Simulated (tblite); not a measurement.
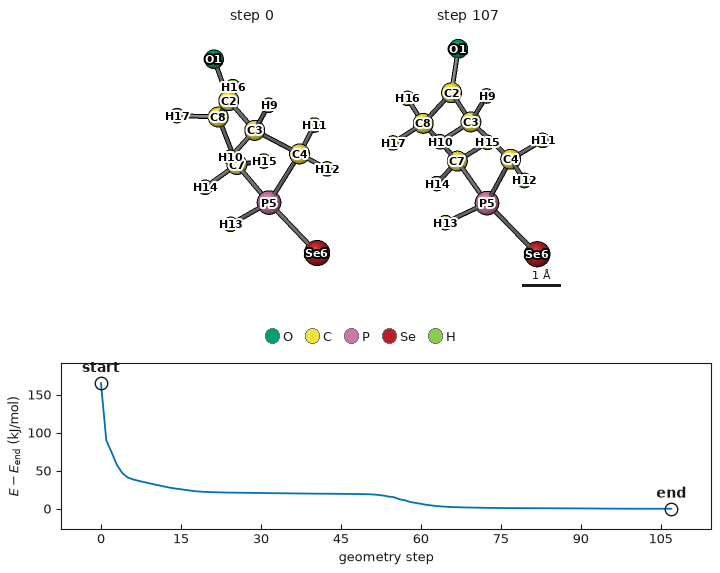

First and last geometry of a relaxation of C5H9OPSe, with the history of the run. The picture is a ball-and-stick view, seen from a free direction.

These are results of tblite, GFN2-xTB geometry optimisation, gas phase, not measurements. 

### Read the history and describe the run.

It converged. Over 107 geometry steps the energy falls by 165.3 kJ/mol. The atom that moves furthest after the best rigid fit is H16 (1.16 Å). By element the largest moves are H 1.16 Å, O 1.04 Å, Se 0.61 Å, C 0.37 Å, P 0.08 Å. Among the contacts that change: P5–Se6 1.888 → 2.074 Å, C2–C8 1.448 → 1.516 Å, C7–C8 1.464 → 1.529 Å, C3–H9 1.128 → 1.092 Å. Among the angles between lasting bonds that change: Se6–P5–C7 130.5° → 116.7°, C3–C4–P5 100.2° → 111.8°, C4–P5–Se6 105.7° → 116.7°. Among other motions, torsion angles change about C2–C8 by about 65°, C7–C8 by about 55°, C4–P5 by about 25°. Cost: 0.87 s on 1 thread of Arm Neoverse V1, with other jobs on the host.
